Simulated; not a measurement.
# Electron–phonon scattering in Pd-Pt-Pd stack of (111) layers, part 2 of 3

Aim: how strongly do electrons couple to phonons in Pd-Pt-Pd stack of (111) layers, and what resistivity does that give?

DFT PBE, scalar-relativistic, plane waves, PAW.

So far: The structure; A first look on a coarse mesh; Relaxing cell and atoms.

## Step 4: Relaxing tightly for phonons

Phonons are second derivatives about the minimum, so the remaining forces must be small: the thresholds are tightened.

Contents of input.yaml:

```yaml
crystal:
  lattice:
    - [2.7244520992, 0.0, 0.0]
    - [-1.3622260496, 2.3594447293, 0.0]
    - [0.0, 0.0, 32.8528545601]
  atoms:
    - { symbol: Pd, position: [0.0, 0.0, 0.1646483486] }
    - { symbol: Pt, position: [0.3333333333, 0.6666666667, 0.2363026015] }
    - { symbol: Pd, position: [0.6666666667, 0.3333333333, 0.3079568544] }
  periodic: [true, true, false]
kpoints:
  mp_grid: { grid: [12, 12, 1] }
hamiltonian:
  xc: pbe
scf:
  occupations: { method: methfessel_paxton, width: 0.2 }
output:
  forces: true
  stress: true
  eigenvalues: true
  write_density: true
  write_potential: true
  elf: true
  volumetric_format: npy
relax:
  adjacent_minimum: "off"
  f_tol: 0.001
  max_steps: 60
  cell: { stress_2d_tol: 0.002 }
```

Started as:

```console
> dft run input.yaml --threads 4 --pin off --max-ram 16384MiB --backend cpu --events-out ev --progress --plain --runs-dir out
```

Numbers of over 12 decimals in the logs are rounded to 6 here.

The log of the run:

```text
[the first part of the log is left out]
  E_vxc        = -723.620217  (∫ρ·V_xc dr)
  E_paw        = -16955.385990  (= ΣΔE_a)
  E_vpaw       = -948.861706  (= ΣTr[D̂ρ^β])
  E_aug_tail   = 0.000634  (compensation charges beyond the density's cutoff)
  E_ewald      = 114818.591129
  E_smearing   = 0.007463  (= −TS)
  E_closure    = 0.000000  (closes the sum)
  Σ components = -26467.642327   (vs F -26467.642327, Δ=0.00e0)
[...]
--- 2D stress c σ (N/m, compression-positive) ---
        0.000116       0.000000       0.000000
        0.000000       0.000116       0.000000
        0.000000       0.000000       0.000000
  P = ½ c Tr σ = 0.0001 N/m
--- Band table (eV; the first three rows and the last of 19) ---
[...]
--- Relaxed structure (5 steps of the walk, 5 accepted, 1 SCFs on fresh bases) ---
[...]
cell:  # Å, volume = 211.0823 Å³
    - [2.723793, 0.0, 0]
    - [-1.361896, 2.358874, 0]
    - [0, 0, 32.8528545601]
  atoms:
    - { symbol: Pd, position: [0, 0, 0.164646] }
    - { symbol: Pt, position: [0.333333, 0.666667, 0.236303] }
    - { symbol: Pd, position: [0.666667, 0.333333, 0.307959] }
```

It took 15 s on 4 threads of Arm Neoverse V2, shared host; peak memory 0.59 GiB; 55 s of CPU time.

Little changed from the start: no atom moved by 0.005 Å and no cell edge by 0.1 %.

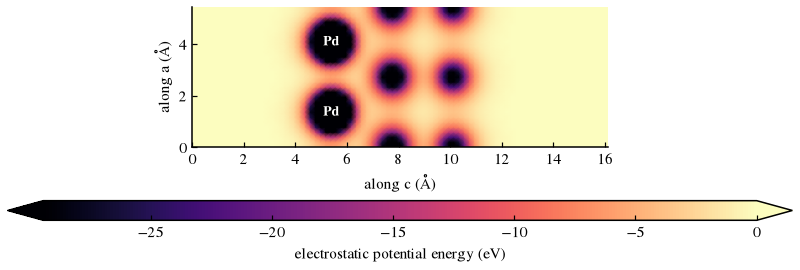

Electrostatic potential energy in the ca plane at fractional y = 0.000, with atoms of Pd within 0.2 Å of it. With pseudopotentials it is smooth inside the atoms' cores, unlike the true potential. The map starts off the cell's origin, so that atoms lie inside it. The far vacuum is left out of the map.

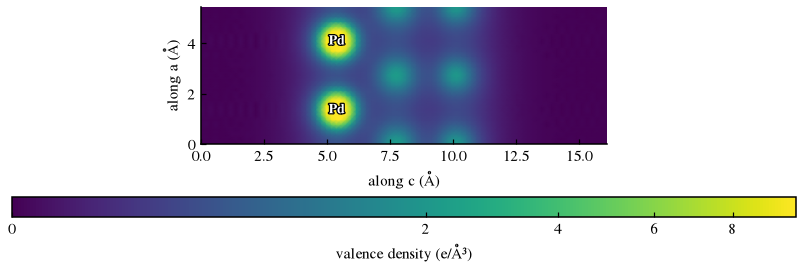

Valence density in the ca plane at fractional y = 0.000, with atoms of Pd within 0.2 Å of it. It is the smooth field of the valence electrons, not physical close to the nuclei. The map starts off the cell's origin, so that atoms lie inside it. The colour scale is stretched toward low values. The far vacuum is left out of the map.

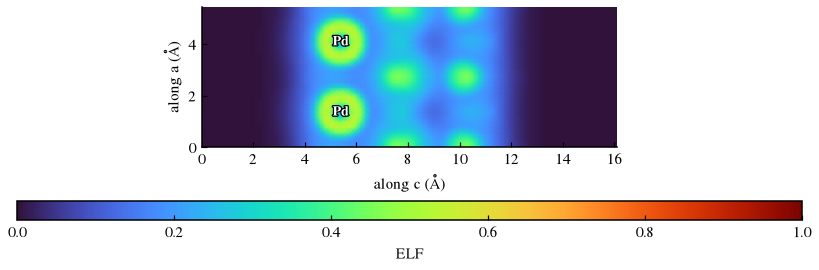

ELF in the ca plane at fractional y = 0.000, with atoms of Pd within 0.2 Å of it. It is the smooth field of the valence electrons, not physical close to the nuclei. The map starts off the cell's origin, so that atoms lie inside it. The far vacuum is left out of the map.

## Step 5: Lattice stability: q 2×2×1, k 6×6×1

Before any scattering is computed, the phonons show whether the structure is a minimum.

Contents of input.yaml:

```yaml
crystal:
  lattice:
    - [2.7237927052, 0.0, 0.0]
    - [-1.3618963526, 2.3588736774, 0.0]
    - [0.0, 0.0, 32.8528545601]
  atoms:
    - { symbol: Pd, position: [0.0, 0.0, 0.1646460178] }
    - { symbol: Pt, position: [0.3333333333, 0.6666666667, 0.2363026015] }
    - { symbol: Pd, position: [0.6666666667, 0.3333333333, 0.3079591852] }
  periodic: [true, true, false]
kpoints:
  mp_grid: { grid: [6, 6, 1] }
hamiltonian:
  xc: pbe
scf:
  occupations: { method: methfessel_paxton, width: 0.2 }
output:
  eigenvalues: true
phonons:
  method: dfpt
  qmesh: [2, 2, 1]
  temperatures: { t_max: 1000, t_step: 50 }
  qpath:
    path:
      - [0.0, 0.0, 0.0]
      - [0.5, 0.0, 0.0]
      - [0.33333333, 0.33333333, 0.0]
      - [0.0, 0.0, 0.0]
    npoints: 10
```

The log of the run:

```text
Warning: crystal.symmetry: narrowed to the stabiliser of the run's FFT grids — unitary ops 12 → 6. A phonons.method: dfpt run fills in the rows of the dynamical matrix that it does not solve by its symmetry operations, which is exact only for operations that map its FFT grids onto themselves: filled in by any other, the frequencies could depend on the order in which like atoms are typed, or, by more than the grids' own error, on where the crystal sits among the grids' points. Excluded: 6 operations. The run can therefore solve more perturbations, solve them on more k-points, or both, and cost more. [rest of the remark cut]
[...]
Crystal: 3 atoms, lattice volume = 211.082 Å³
Basis set: ecut = 420 eV, 4171 PW (Γ), exchange–correlation on 40×40×450 points (8 copies of the dense FFT grid, shifted against one another)
Bands: 33, of which v1, the nominal top of the filled ones, is band 27 counted from 1 (26 counted from 0)
Symmetry: 12 space group operations
k-points: 7 of 36 (irreducible under 6 space group operations, time reversal used)
[...]
SCF iter   1: F=—  HF=-26467.706648 eV  |F-HF|=—  |Δ(HF+E_count)|=         —  Δρ=6.86e-3  dr2=7.95e-2  ethr=1.77e-3  ⟨swp⟩=14.6  Hψ=1737  notcnv=0
[...]
SCF iter  13: F=-26467.693998 eV  HF=-26467.693998 eV  |F-HF|=2.26e-10  |Δ(HF+E_count)|=  2.91e-11  S|Δr|=    0.00e0  Δρ=7.53e-8  dr2=8.40e-12  ethr=1.00e-12  ⟨swp⟩=19.9  Hψ=1797  notcnv=0
SCF 1 converged in 13 iterations: F = -26467.693998 eV  dr2 = 8.40e-12
[...]
phonons: the bands overlap, so this run is a metal and interpolates without the dipole-dipole term. If the crystal is really an insulator or semiconductor, its LO-TO splitting is missing
NSCF: frozen V_eff on 7 k-points
WARN: eigensolver did not converge (k=2): 1 band(s) unlocked after 2 eigensolves, warm-restarted (20 sweeps on the last) at ethr=2.61e-12 eV (storage-precision floor; scheduled 1.00e-12 eV) (lowest unlocked band 32, counted from 0; max residual 1.70e-5 eV among the unlocked bands, 1.70e-5 eV over every band; other slots of this pass that fall short are told together in one closing line; warning suppressed until the next SCF loop or pass starts)
WARN: eigensolver did not converge in 2 slots of this pass, the one above among them; of largest residual over every band (k=5): 1 band(s) unlocked (lowest unlocked band 32, counted from 0; max residual 3.79e-5 eV among the unlocked bands, 3.79e-5 eV over every band); of lowest unlocked band (k=2): band 32
[...]
DFPT response loops at q = (0, 0, 0) (fractional): preconditioner auto → none (partly filled bands, converged f_vac=0.741); β = 0.50; Broyden in place of MSR1
[...]
SCF converged after 13 iterations
Stability not checked: this state was not tested for a lower state beside it, because cold or Methfessel-Paxton smearing, or corrected tetrahedra, fill the levels in a way that the test cannot read (fill_not_monotonic; see scf.lower_state_search)
Free energy (F): -26467.693998 eV
[...]
Internal energy: -26467.699455 eV  (E = F + TS)
E sigma→0 (E₀):  -26467.695362 eV
Entropy (-TS):   0.005456 eV (1.819 meV/atom)
Fermi energy:    -5.211731 eV
Step filling:    the computed levels leave a gap of 0.0019 eV = 0.0 smearing widths at the electron count; against every level under it full and every level over it empty, smearing changes F+E_penalty+E_count by -8.091 meV and its σ→0 estimate by -9.455 meV
[...]
--- Band table (eV; the first three rows and the last of 7) ---
  k-point 0: bands = [... 23 lower, -6.1924, -6.1924, -5.8187, -5.8187, -5.5083, -5.2462, -5.2462, -4.1923, ... 2 higher]
  k-point 1: bands = [... 23 lower, -6.9004, -6.7025, -6.4254, -5.8711, -5.7403, -5.2325, -4.1436, -2.0288, ... 2 higher]
  k-point 2: bands = [... 23 lower, -6.0917, -5.7576, -5.6584, -5.4126, -5.2306, -4.7064, -2.3000, 0.8636, ... 2 higher]
  k-point 6: bands = [... 23 lower, -6.7089, -5.6492, -5.6492, -5.3146, 0.3659, 1.7234, 1.7234, 2.2212, ... 2 higher]
--- Phonons (Γ-DFPT): 6 representative perturbations + reference (Σ response iterations 35) ---
  ASR residual: 2.041e-4 → 0.000e0 eV/Å²; symmetrization residual: 6.783e-5 eV/Å²
  The last average, over the group as it would stand without the narrowing to the FFT grids, took up to 1.953e-5 eV/Å² of the zone centre's force constants
  ASR residual per site (eV/Å²): 6.16e-5 2.04e-4 1.00e-4
  Γ frequencies (cm⁻¹): 0.00 0.00 0.00 26.14 26.14 60.96 60.96 115.50 162.67
--- Phonons (arbitrary-q DFPT): 2 irreducible q on the 2×2×1 mesh ---
  q = [0.0000, 0.0000, 0.0000] (star 1, of the zone-centre solve; hermiticity 1.37e-5, symmetrization 7.67e-12, taken by the last average 1.97e-6): -0.00 0.00 0.00 26.14 26.14 60.96 60.96 115.50 162.67
  q = [0.0000, -0.5000, 0.0000] (star 3, 9 solved perturbations on 13 of 36 k-point pairs; hermiticity 1.23e-5, symmetrization 1.78e-6, taken by the last average 8.27e-7): 92.61 111.84 120.65 123.41 143.04 148.51 188.35 213.53 217.39
  sum rule: each row above includes the acoustic sum rule's correction from the zone centre's row sums; it moved no ω² by more than (0.53 cm⁻¹)²
  mesh force constants: q→R imaginary residual 1.20e-17; ASR residual 2.041e-4 → 0.000e0 eV/Å²; symmetrization residual 7.105e-15 eV/Å²
  interpolated dispersion: 31 rows × 9 modes
  density of states and harmonic sums: on the 26×26×1 q-mesh, interpolated from the force constants of a 2×2×1 supercell (no non-analytic term)
  largest difference from the sums on the solved wave vectors: F 1.03e-1 eV, S 1.66e-4 and C_V 6.27e-5 eV/K
  zero-point energy: 0.074427 eV/cell   skipped modes (ω ≤ 0): 5, of them read as no rigid motion or as one in doubt: 2 (1.775e-2 modes/cell left out, lowest -9.91 cm⁻¹)   left out of the sums: 2.47e-3 of the cell's modes: C_V's classical limit lies that fraction below 3 k_B per atom; for a crystal, a wire or a layer, F and S can be off by more, and a phonons.interpolated_qmesh denser along its periods is the remedy for the sampling
```

It took 52 s on 4 threads; peak memory 0.87 GiB.

This step gave:

```
zero point energy                                                              : 0.07443 eV/cell
share of imaginary modes in the plain interpolation between solved wavevectors : 0.0015
highest frequency, solved or plainly interpolated                              : 217.4 cm⁻¹
```

Solved on the 2×2×1 mesh alone; all other wavevectors are interpolated. Phonon branches along the path, in cm⁻¹:

| point | branch 1 | branch 2 | branch 3 | branch 4 | branch 5 | branch 6 | branch 7 | branch 8 | branch 9 |
| --- | --- | --- | --- | --- | --- | --- | --- | --- | --- |
| Γ | 0 | 0 | 0 | 26 | 26 | 61 | 61 | 116 | 163 |
| M | 93 | 112 | 121 | 123 | 143 | 148 | 188 | 214 | 217 |
| K | 105 | 105 | 110 | 169 | 169 | 194 | 195 | 195 | 196 |
| Γ | 0 | 0 | 0 | 26 | 26 | 61 | 61 | 116 | 163 |

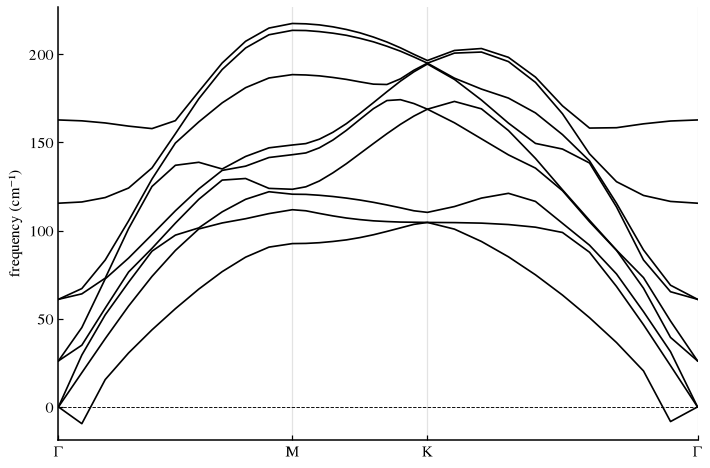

Phonon branches along the path.

Among the solved wavevectors the lowest mode, translations apart, is 26.1 cm⁻¹, so these are real on this k mesh.

## Step 6: Resistivity: q 3×3×1, k 9×9×1, scattering 18×18×1

Phonons, couplings and the Boltzmann equation in one run.

input.yaml, as its differences from that of step 5:

```diff
@@ -11,3 +11,3 @@
 kpoints:
-  mp_grid: { grid: [6, 6, 1] }
+  mp_grid: { grid: [9, 9, 1] }
 hamiltonian:
@@ -20,3 +20,3 @@
   method: dfpt
-  qmesh: [2, 2, 1]
+  qmesh: [3, 3, 1]
   temperatures: { t_max: 1000, t_step: 50 }
@@ -29 +29,4 @@
     npoints: 10
+  electrical_resistivity:
+    mesh: [18, 18, 1]
+    temperatures: [20.0, 50.0, 77.0, 100.0, 150.0, 200.0, 300.0, 400.0, 600.0, 800.0]
```

The log of the run:

```text
[...]
Crystal: 3 atoms, lattice volume = 211.082 Å³
Basis set: ecut = 420 eV, 4171 PW (Γ), exchange–correlation on 40×40×450 points (8 copies of the dense FFT grid, shifted against one another)
Bands: 33, of which v1, the nominal top of the filled ones, is band 27 counted from 1 (26 counted from 0)
Symmetry: 12 space group operations
k-points: 12 of 81 (irreducible under 6 space group operations, time reversal used)
[...]
SCF iter   1: F=—  HF=-26467.682450 eV  |F-HF|=—  |Δ(HF+E_count)|=         —  Δρ=6.39e-3  dr2=1.15e-1  ethr=1.77e-3  ⟨swp⟩=14.4  Hψ=3048  notcnv=0
[...]
SCF iter  13: F=-26467.669595 eV  HF=-26467.669595 eV  |F-HF|=1.38e-10  |Δ(HF+E_count)|=  2.11e-10  S|Δr|=    0.00e0  Δρ=3.63e-8  dr2=2.51e-12  ethr=1.00e-12  ⟨swp⟩=21.8  Hψ=3331  notcnv=0
SCF 1 converged in 13 iterations: F = -26467.669595 eV  dr2 = 2.51e-12
[...]
k-points: 12 of 81
SCF iter   1: F=—  HF=-26467.682450 eV  |F-HF|=—  |Δ(HF+E_count)|=         —  Δρ=6.39e-3  dr2=1.15e-1  ethr=1.77e-3  ⟨swp⟩=14.4  Hψ=3048  notcnv=0
[...]
SCF iter  13: F=-26467.669595 eV  HF=-26467.669595 eV  |F-HF|=8.00e-11  |Δ(HF+E_count)|=  2.11e-10  S|Δr|=    0.00e0  Δρ=3.65e-8  dr2=2.43e-12  ethr=1.00e-12  ⟨swp⟩=4.2  Hψ=1163  notcnv=0
SCF 2 converged in 13 iterations: F = -26467.669595 eV  dr2 = 2.43e-12
[...]
SCF converged after 13 iterations
[...]
Free energy (F): -26467.669595 eV
[...]
Internal energy: -26467.689013 eV  (E = F + TS)
E sigma→0 (E₀):  -26467.674450 eV
Entropy (-TS):   0.019418 eV (6.473 meV/atom)
Fermi energy:    -5.249191 eV
[...]
--- Band table (eV; the first three rows and the last of 12) ---
  k-point 0: bands = [... 23 lower, -6.2878, -6.2878, -5.8835, -5.8835, -5.5451, -5.3338, -5.3338, -4.2354, ... 2 higher]
  k-point 1: bands = [... 23 lower, -6.6441, -6.4380, -6.4300, -5.9057, -5.8681, -5.3237, -4.7135, -2.9885, ... 2 higher]
  k-point 2: bands = [... 23 lower, -6.9279, -6.7016, -6.4680, -5.9771, -5.6189, -5.3251, -3.6486, -1.1327, ... 2 higher]
  k-point 11: bands = [... 23 lower, -6.8138, -5.7230, -5.7230, -5.4189, 0.2299, 1.6078, 1.6078, 2.1402, ... 2 higher]
[...]
ASR residual: 7.209e-5 → 0.000e0 eV/Å²; symmetrization residual: 2.130e-7 eV/Å²
[...]
ASR residual per site (eV/Å²): 4.49e-5 7.21e-5 4.50e-5
  Γ frequencies (cm⁻¹): 0.00 0.00 0.00 27.85 27.85 55.34 55.34 117.86 165.11
--- Phonons (arbitrary-q DFPT): 3 irreducible q on the 3×3×1 mesh ---
[...]
q = [0.3333, 0.3333, 0.0000] (star 2, 6 solved perturbations in 192 linear systems a pass and spin channel, the states on 45 of 81 k-point pairs; hermiticity 2.58e-8, symmetrization 4.94e-9, taken by the last average 6.31e-9): 89.08 100.65 100.65 159.92 159.92 180.45 180.45 182.32 186.37
[...]
interpolated dispersion: 31 rows × 9 modes
[...]
zero-point energy: 0.070288 eV/cell   skipped modes (ω ≤ 0): 3   left out of the sums: 4.57e-4 of the cell's modes: C_V's classical limit lies that fraction below 3 k_B per atom; for a crystal, a wire or a layer, F and S can be off by more, and a phonons.interpolated_qmesh denser along its periods is the remedy for the sampling
--- Electrical resistivity: potentials and phonons of a 3×3×1 supercell ---
  scattering by harmonic phonons alone, with no dipole-dipole term; scattering by other electrons, impurities, surfaces and spin disorder is left out, and so is spin–orbit coupling
  the resistivity is that of a variational response, whose dependence on the energy is improved iteratively
  tensors lie in the sheet's plane, the Hall coefficient along its normal; that, the resistivity and the plasma energy are of the whole cell, vacuum included; the cell is 32.853 Å high
  at the Fermi level of each mesh (of a tensor half of its trace):
           mesh   spin    states/(eV spin)  plasma energy (eV)         λ      λ_tr    ħω_log (meV)
        18×18×1                     2.0179              3.4454    0.3906    0.4559           8.976
          9×9×1                     1.6222              3.1832    0.2913    0.3498           9.054
  resistivity on the deck's mesh, µΩ·cm:
     T (K)       trace/2  mesh converged            xx            yy            zz    lowest order   relaxation time
     20.00     2.6538e-1              no     2.6538e-1     2.6538e-1      0.0000e0       4.4883e-1         3.5073e-1
     50.00      3.3242e0              no      3.3242e0      3.3242e0      0.0000e0        4.2430e0          3.4437e0
     77.00      7.6515e0              no      7.6515e0      7.6515e0      0.0000e0        8.9142e0          7.6438e0
    100.00      1.1418e1              no      1.1418e1      1.1418e1      0.0000e0        1.3009e1          1.1310e1
    150.00      1.9392e1              no      1.9392e1      1.9392e1      0.0000e0        2.2185e1          1.9114e1
    200.00      2.7241e1              no      2.7241e1      2.7241e1      0.0000e0        3.1841e1          2.6824e1
    300.00      4.2740e1              no      4.2740e1      4.2740e1      0.0000e0        5.1643e1          4.2071e1
    400.00      5.8102e1             yes      5.8102e1      5.8102e1      0.0000e0        7.1234e1          5.7204e1
    600.00      8.8563e1              no      8.8563e1      8.8563e1      0.0000e0        1.0948e2          8.7298e1
    800.00      1.1712e2              no      1.1712e2      1.1712e2      0.0000e0        1.4672e2          1.1600e2
  sheet resistance at 20 K: 0.8078 Ω
  mean free path at 20 K (of a tensor half of its trace): 1252 nm by what each carries, 746 by the Fermi surface alone
  sheet resistance at 50 K: 10.12 Ω
[...]
sheet resistance at 77 K: 23.29 Ω
[...]
sheet resistance at 100 K: 34.75 Ω
[...]
sheet resistance at 150 K: 59.03 Ω
[...]
sheet resistance at 200 K: 82.92 Ω
[...]
sheet resistance at 300 K: 130.1 Ω
[...]
sheet resistance at 400 K: 176.9 Ω
[...]
sheet resistance at 600 K: 269.6 Ω
[...]
sheet resistance at 800 K: 356.5 Ω
[...]
the resistivity times a path that all electrons share, by the Fermi surface of the deck's mesh alone (half of the trace): 1.980e-15 Ω·m²
  not converged in the mesh (λ; λ_tr; the resistivity at 20 K by 24.06 %; the resistivity at 50 K by 11.43 %; the resistivity at 77 K by 10.11 %; the resistivity at 100 K by 9.36 %; the resistivity at 150 K by 8.13 %; the resistivity at 200 K by 6.58 %; the resistivity at 300 K by 2.67 %; the resistivity at 600 K by 4.47 %; the resistivity at 800 K by 5.81 %): between neighbouring meshes, the two finest first, λ move [...]
  vibrations of 9 cells: unjudged by the run; compare a larger repeat
  the changes of the potential over all sites missed a rigid shift's by 0.27 % (the site terms' by 0.01 %)
  at the force constants' own smearing the fine mesh and the k-points of their solves give squared frequencies that differ by 18.3 % of the larger at the most, at (0.3333, 0.3333, 0)
```

The job ended after 3.4 min (4 threads; peak memory 2.7 GiB).

Numbers from this step:

| Quantity | Value |
| --- | --- |
| zero point energy | 0.07029 eV/cell |
| share of imaginary modes in the plain interpolation between solved wavevectors | 0 |
| highest frequency, solved or plainly interpolated | 213.1 cm⁻¹ |
| cell height | 32.85 Å |
| sheet resistance 300K | 130.1 Ω/square, mean in the plane |
| resistivity at 300 K | 42.74 μΩ cm, mean of the axes, of the whole cell with its vacuum |
| coupling constant λ | 0.3906 |
| density of states at the Fermi level | 2.018 states/eV a spin and cell |
| log mean phonon energy ħω_log | 8.976 meV |
| transport coupling constant λ_tr | 0.4559, 0.4559, 0 (xx, yy, zz) |
| Drude plasma energy | 3.445, 3.445, 0 eV (xx, yy, zz), of the whole cell with its vacuum |
| second-moment phonon energy ħω₂ | 12.56 meV, from the broadened α²F curve |

The Eliashberg function α²F has structure finer than the step of the table below, so its rows give means over 1 meV, whole bins alone (the curve runs from 0.103 to 26.1 meV). Peaks (meV: height): α²F 9.9: 0.158, 12.0: 0.38, 12.6: 0.203, 14.7: 0.185, 18.8: 0.142, 20.8: 0.159, 23.7: 0.0795; α²F tr 10.1: 0.281, 12.0: 0.509, 12.6: 0.366, 14.7: 0.219, 15.9: 0.226, 18.8: 0.187, 20.8: 0.259.

The Eliashberg function α²F by phonon energy; means over each step:

| phonon energy (meV) | α²F | α²F tr |
| --- | --- | --- |
| 1 | 0.00605 | 0.00317 |
| 2 | 0.0130 | 0.00881 |
| 3 | 0.0220 | 0.0141 |
| 4 | 0.0407 | 0.0246 |
| 5 | 0.0531 | 0.0351 |
| 6 | 0.0529 | 0.0418 |
| 7 | 0.0521 | 0.0503 |
| 8 | 0.0684 | 0.0768 |
| 9 | 0.0952 | 0.127 |
| 10 | 0.124 | 0.215 |
| 11 | 0.111 | 0.156 |
| 12 | 0.270 | 0.385 |
| 13 | 0.171 | 0.268 |
| 14 | 0.101 | 0.118 |
| 15 | 0.147 | 0.185 |
| 16 | 0.138 | 0.195 |
| 17 | 0.107 | 0.127 |
| 18 | 0.0951 | 0.108 |
| 19 | 0.0877 | 0.108 |
| 20 | 0.0691 | 0.0859 |
| 21 | 0.0972 | 0.153 |
| 22 | 0.0531 | 0.0755 |
| 23 | 0.0455 | 0.0510 |
| 24 | 0.0715 | 0.0887 |
| 25 | 0.0503 | 0.0572 |

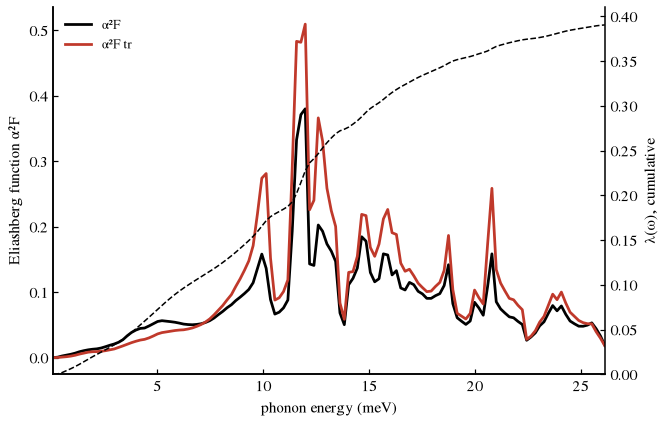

Eliashberg function α²F, plotted against phonon energy. The dashed line is the running λ.

Of the whole cell with its vacuum, so only the sheet resistance is a property of the layer; the means are those of the plane. Resistivity, by row:

| T (K) | ρ_xx (μΩ cm) | ρ_yy | ρ_zz | ρ by Ziman's lowest order, mean | ρ by relaxation times, mean | within 2 % of the coarser mesh |
| --- | --- | --- | --- | --- | --- | --- |
| 20 | 0.2654 | 0.2654 | - | 0.4488 | 0.3507 | no |
| 50 | 3.324 | 3.324 | - | 4.243 | 3.444 | no |
| 77 | 7.651 | 7.651 | - | 8.914 | 7.644 | no |
| 100 | 11.42 | 11.42 | - | 13.01 | 11.31 | no |
| 150 | 19.39 | 19.39 | - | 22.18 | 19.11 | no |
| 200 | 27.24 | 27.24 | - | 31.84 | 26.82 | no |
| 300 | 42.74 | 42.74 | - | 51.64 | 42.07 | no |
| 400 | 58.1 | 58.1 | - | 71.23 | 57.2 | yes |
| 600 | 88.56 | 88.56 | - | 109.5 | 87.3 | no |
| 800 | 117.1 | 117.1 | - | 146.7 | 116 | no |

Some states were left unconverged by the eigensolver. By its own test the run is not converged in the mesh. λ = 0.391 and 130 Ω per square at 300 K. By the run's own test λ moves by 25 % between its two finest scattering meshes.

[end of part 2 of 3]

[Logs are printed without paths, hosts, clocks, repeated set-up lines and the standing remarks that a program may print on its own settings, such as how far it seeks lower states.]

[Hosts, paths, dates, database ids (printed as entryN), source tags and the programs' standing remarks are cut or masked in the printed files.]
